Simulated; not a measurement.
## SnPH6Cl: nudged elastic band (part 2 of 2)

SnPH6Cl; RHF/def2-SVP. It belongs to a series of runs on one base structure; here: band between the two ends.

Geometry of the input (Å):
```
Sn 0.7617  0.2472  -0.3804
Cl 0.9118  -0.0820  1.9603
H  2.3693  0.2827  -0.9408
H  -0.0292  1.7323  -0.6152
H  -0.0991  -1.0785  -1.0029
P  -3.2653  -0.3969  1.4128
H  -3.8100  -1.6994  1.3746
H  -4.4297  0.2251  1.9137
H  -2.6262  -0.5426  2.6611
```

## The program's output, continued
```
NEB iter  48: max|band force component| = 3.717e-1 eV/Å  barrier→ = 2.0736 eV  barrier← = 1.3447 eV  CI = image 4  Δτ_max = 0.0711 Å  (178 SCF iters)
NEB iter  49: max|band force component| = 3.159e-1 eV/Å  barrier→ = 2.0584 eV  barrier← = 1.3296 eV  CI = image 4  Δτ_max = 0.0705 Å  (184 SCF iters)
NEB iter  50: max|band force component| = 1.258e-1 eV/Å  barrier→ = 2.0522 eV  barrier← = 1.3233 eV  CI = image 4  Δτ_max = 0.0438 Å  (170 SCF iters)
NEB iter  51: max|band force component| = 5.110e-2 eV/Å  barrier→ = 2.0496 eV  barrier← = 1.3207 eV  CI = image 4  Δτ_max = 0.0987 Å  (171 SCF iters)
NEB iter  52: max|band force component| = 1.578e-1 eV/Å  barrier→ = 2.0488 eV  barrier← = 1.3200 eV  CI = image 4  Δτ_max = 0.0494 Å  (179 SCF iters)
NEB iter  53: max|band force component| = 1.549e-1 eV/Å  barrier→ = 2.0483 eV  barrier← = 1.3195 eV  CI = image 4  Δτ_max = 0.0496 Å  (174 SCF iters)
NEB iter  54: max|band force component| = 9.473e-2 eV/Å  barrier→ = 2.0483 eV  barrier← = 1.3194 eV  CI = image 4  Δτ_max = 0.0494 Å  (173 SCF iters)
the calculation of the forces begins
reference -27668.63692264 eV, -1016.8036524314 hartree; 30, 30 occupied and 62, 62 virtual orbitals, 1048 factors
1043 factors; integrals over basis functions are off by at most 1.5e-3 eV
mean field -27667.35351198 eV, -1016.7564879595 hartree, gradient 5.2e-5 eV, S^2 0.000000; 1 other end points of the search recorded, 0 dependent functions left out
the calculation of the forces begins
reference -27667.35351198 eV, -1016.7564879595 hartree; 30, 30 occupied and 62, 62 virtual orbitals, 1043 factors
NEB iter  55: max|band force component| = 4.419e-2 eV/Å  barrier→ = 2.0483 eV  barrier← = 1.3194 eV  CI = image 4  Δτ_max = 0.0000 Å  (361 SCF iters)
```

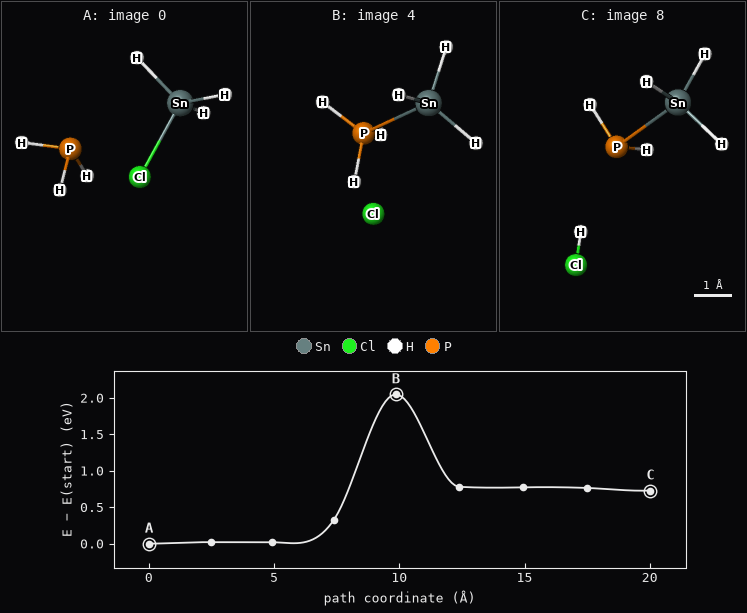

Images of the last band (counted from 0; ball-and-stick, seen at a tilt) above the energy along the path; the line is a cubic interpolation that uses the forces. The highest image is number 4, 2.048 eV above the start and 1.319 eV above the end (the climbing image); the end lies 0.729 eV above the start. The path is 20.03 Å long. The band converged in 55 iterations.

```
Total energy: -27667.35351198 eV, -1016.7564879595 hartree
Atom 0 at    -0.318254     0.181824    -0.323686 Å, force    -0.003823    -0.003978     0.005324 eV/Å
Atom 1 at     0.251405    -1.452859     2.601686 Å, force    -0.000023     0.001184     0.000193 eV/Å
Atom 2 at     0.780925     1.182414     0.472948 Å, force     0.000566     0.000930    -0.001376 eV/Å
Atom 3 at    -1.037916     1.032422    -1.632025 Å, force    -0.000314    -0.000101    -0.000606 eV/Å
Atom 4 at     0.155149    -1.354759    -0.833872 Å, force     0.000392     0.002130     0.000088 eV/Å
Atom 5 at    -2.296996    -0.172567     1.299175 Å, force    -0.000922    -0.001343    -0.003228 eV/Å
Atom 6 at    -3.400441    -0.810964     0.720177 Å, force     0.000134    -0.000627    -0.002842 eV/Å
Atom 7 at    -2.843209     1.028772     1.765078 Å, force     0.003067     0.002795     0.002420 eV/Å
Atom 8 at    -1.507364    -0.946387     2.313718 Å, force     0.000923    -0.000989     0.000027 eV/Å
Dipole moment:    -1.069724     0.738179    -0.936634 e Å
this run last wrote the band of iteration 55 to [file]
```

## The last band as extended XYZ (Å, eV, eV/Å)
```
9
Properties=species:S:1:pos:R:3:forces:R:3 image=0 energy=-27669.40176
Sn    0.7617    0.2472   -0.3804   -0.0079   0.0022  -0.0107
Cl    0.9118   -0.0820    1.9603    0.0022  -0.0045   0.0089
H     2.3693    0.2827   -0.9408   -0.0024   0.0029  -0.0001
H    -0.0292    1.7323   -0.6152    0.0000  -0.0045   0.0034
H    -0.0991   -1.0785   -1.0029    0.0066   0.0003  -0.0014
P    -3.2653   -0.3969    1.4128    0.0092  -0.0021  -0.0053
H    -3.8100   -1.6994    1.3746   -0.0009   0.0024   0.0048
H    -4.4297    0.2251    1.9137   -0.0030   0.0022  -0.0003
H    -2.6262   -0.5426    2.6611   -0.0040   0.0011   0.0007
9
Properties=species:S:1:pos:R:3:forces:R:3 image=1 energy=-27669.38074
Sn    1.0928    0.0992   -0.4965    0.0012  -0.0011  -0.0031
Cl    0.6515   -0.1224    1.8197   -0.0018  -0.0009   0.0014
H     2.7387    0.5040   -0.6301   -0.0032  -0.0009   0.0021
H     0.0701    1.3351   -1.0591    0.0031  -0.0016  -0.0015
H     0.7354   -1.4102   -1.1930    0.0025   0.0041  -0.0016
P    -4.1052    0.0537    1.8521   -0.0024   0.0015  -0.0018
H    -4.2404   -1.0812    1.0206   -0.0007  -0.0011   0.0025
H    -4.4498   -0.6184    3.0458    0.0014  -0.0009   0.0014
H    -2.7099   -0.0720    2.0237   -0.0002   0.0009   0.0007
9
Properties=species:S:1:pos:R:3:forces:R:3 image=2 energy=-27669.38168
Sn    1.0359   -0.2267   -0.4975   -0.0011  -0.0003   0.0009
Cl    0.7023   -0.9297    1.7395   -0.0038  -0.0001  -0.0013
H     1.9539    1.2016   -0.4197   -0.0004   0.0004   0.0032
H    -0.5142    0.0273   -1.1472   -0.0013   0.0014  -0.0048
H     1.8651   -1.4913   -1.2747    0.0007  -0.0003   0.0031
P    -3.8107    0.5334    1.7820   -0.0008   0.0007   0.0008
H    -4.2896   -0.5730    1.0452   -0.0014  -0.0024   0.0027
H    -4.5425    0.2375    2.9536    0.0061   0.0009  -0.0013
H    -2.6169   -0.0913    2.2021    0.0021  -0.0004  -0.0033
9
Properties=species:S:1:pos:R:3:forces:R:3 image=3 energy=-27669.07060
Sn    0.4263   -0.1257   -0.3299    0.1878  -0.0381  -0.0012
Cl    0.3097   -1.3190    1.7405    0.0065  -0.0133  -0.2405
H     1.3404    1.2348    0.1089    0.1115   0.0136  -0.0980
H    -1.0069    0.3566   -1.1066   -0.0023  -0.1662   0.1471
H     1.1732   -1.3023   -1.2930    0.2522   0.0234  -0.1354
P    -2.7518    0.1809    1.5106   -0.1053   0.0868   0.0731
H    -3.7018   -0.7122    0.9657   -0.0321   0.0345   0.0626
H    -3.6576    1.0030    2.2008   -0.2055  -0.0161   0.1200
H    -2.3483   -0.6281    2.5863   -0.2129   0.0754   0.0724
9
Properties=species:S:1:pos:R:3:forces:R:3 image=4 energy=-27667.35351
Sn   -0.3183    0.1818   -0.3237   -0.0038  -0.0040   0.0053
Cl    0.2514   -1.4529    2.6017    0.0000   0.0012   0.0002
H     0.7809    1.1824    0.4729    0.0006   0.0009  -0.0014
H    -1.0379    1.0324   -1.6320   -0.0003  -0.0001  -0.0006
H     0.1551   -1.3548   -0.8339    0.0004   0.0021   0.0001
P    -2.2970   -0.1726    1.2992   -0.0009  -0.0013  -0.0032
H    -3.4004   -0.8110    0.7202    0.0001  -0.0006  -0.0028
H    -2.8432    1.0288    1.7651    0.0031   0.0028   0.0024
H    -1.5074   -0.9464    2.3137    0.0009  -0.0010   0.0000
9
Properties=species:S:1:pos:R:3:forces:R:3 image=5 energy=-27668.62166
Sn   -0.6472    0.3659   -0.5061   -0.0020   0.0045  -0.0012
Cl    0.2013   -0.9872    3.4186   -0.0001   0.0019   0.0090
H     0.4485    1.4856    0.1711   -0.0007   0.0019  -0.0040
H    -0.8702    0.7121   -2.1665    0.0036  -0.0034  -0.0060
H    -0.0297   -1.2227   -0.3515   -0.0082   0.0041   0.0063
P    -2.8956    0.6418    0.6404   -0.0128   0.0106  -0.0192
H    -3.4060   -0.6209    0.2594   -0.0020   0.0061  -0.0049
H    -2.4543    0.2276    1.9155    0.0101  -0.0099   0.0126
H    -0.5635   -1.9144    3.0023    0.0122  -0.0159   0.0073
9
Properties=species:S:1:pos:R:3:forces:R:3 image=6 energy=-27668.62896
Sn   -0.6620    0.2288   -0.4742    0.0002   0.0018  -0.0068
Cl   -0.0006   -1.3500    3.4742   -0.0006  -0.0035   0.0011
H     0.4470    1.0185    0.5605   -0.0077   0.0035   0.0016
H    -0.7094    1.0538   -1.9730    0.0043  -0.0019  -0.0025
H    -0.1605   -1.3841   -0.7350    0.0012   0.0011   0.0072
P    -2.9788    0.3765    0.5486    0.0041   0.0121  -0.0022
H    -3.5934   -0.4787   -0.3941   -0.0029  -0.0055   0.0038
H    -2.7656   -0.6235    1.5224    0.0012  -0.0048   0.0028
H     0.2067   -0.1535    3.8539    0.0002  -0.0028  -0.0050
9
Properties=species:S:1:pos:R:3:forces:R:3 image=7 energy=-27668.63692
Sn   -0.5579    0.1121   -0.6279   -0.0025  -0.0025  -0.0046
Cl    0.0884   -0.6444    3.9480   -0.0003   0.0050   0.0029
H     0.9193    0.2547    0.2130    0.0008  -0.0041  -0.0007
H    -0.8129    1.5032   -1.5884   -0.0006   0.0023   0.0026
H    -0.5269   -1.2752   -1.6257   -0.0008   0.0005  -0.0051
P    -2.4482   -0.0093    1.0658    0.0025  -0.0024   0.0090
H    -3.5017    0.0671    0.1286    0.0039   0.0039   0.0006
H    -2.4623   -1.4163    1.1825    0.0025  -0.0037  -0.0038
H    -0.9145    0.0960    3.6874   -0.0055   0.0011  -0.0008
9
Properties=species:S:1:pos:R:3:forces:R:3 image=8 energy=-27668.67292
Sn   -0.5220   -0.0105   -0.7211    0.0075   0.0129  -0.0169
Cl   -0.1722    0.4816    4.5087   -0.0154  -0.0046  -0.0153
H     0.9117   -0.8562   -0.3385   -0.0149   0.0106  -0.0073
H    -0.2383    1.6746   -0.7163    0.0010  -0.0262   0.0044
H    -1.0942   -0.4965   -2.2581    0.0070   0.0030   0.0211
P    -2.2195   -0.5081    1.1019   -0.0017  -0.0080  -0.0017
H    -3.3289    0.0934    0.4701   -0.0005   0.0005  -0.0003
H    -2.5161   -1.8291    0.7023    0.0019   0.0051   0.0007
H    -1.0373    0.1386    3.6343    0.0151   0.0067   0.0154
```

## Summary

- outcome: converged
- highest image above the start: 2.048 eV
- highest image above the end: 1.319 eV
- hardware: 1 thread of Arm Neoverse V2, 24 GiB of memory available, shared host
- wall time: 12 min
- peak memory: 0.2 GiB

Whether the highest image is a saddle point, and of what order, was not checked.
